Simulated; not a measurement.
# States layer by layer in 1T-PtSe₂ under alpha-Ga₂Se₃ ferroelectric layer

The density of states of 1T-PtSe₂ under alpha-Ga₂Se₃ ferroelectric layer, projected onto the atoms of each layer (PBE-D3(BJ), 12 × 12 k-points in the plane). Symbols along the top name the layers, the dashed line is the valence edge. The brightest or darkest 1 % of values share one colour.

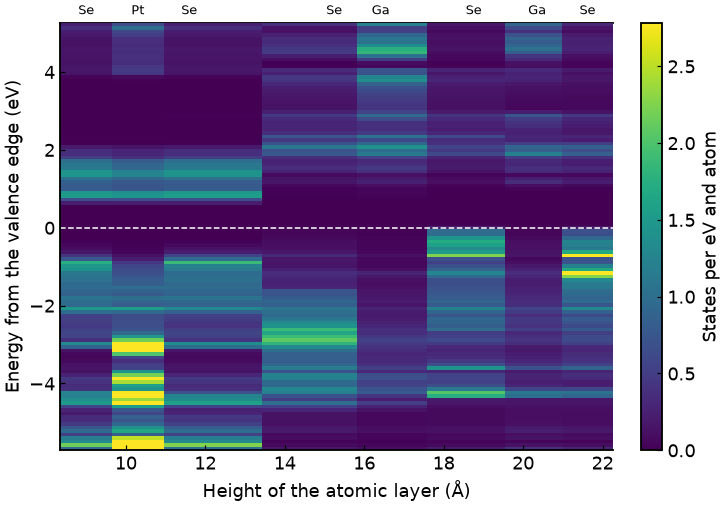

The lower sheet, 1T-PtSe₂, has hardly any states from −0.8 to 0.7 eV, the upper one, alpha-Ga₂Se₃ ferroelectric layer, from 0.0 to 1.1 eV. Both edges of alpha-Ga₂Se₃ ferroelectric layer lie higher, so electrons come to rest in 1T-PtSe₂ and holes in alpha-Ga₂Se₃ ferroelectric layer: a staggered (type-II) alignment. Spin–orbit coupling is left out. Both sheets share one cell in the plane, so at least one of them is strained.

Values given without a source come from calculations.

Measured cost: 68 s on 4 threads of Intel Xeon at 2.50GHz (Skylake/Cascade Lake), shared host (SCF, bands and DOS, PBE-D3(BJ), Ga2PtSe5, 8 atoms, k-mesh 12×12×1, cutoff 420 eV).
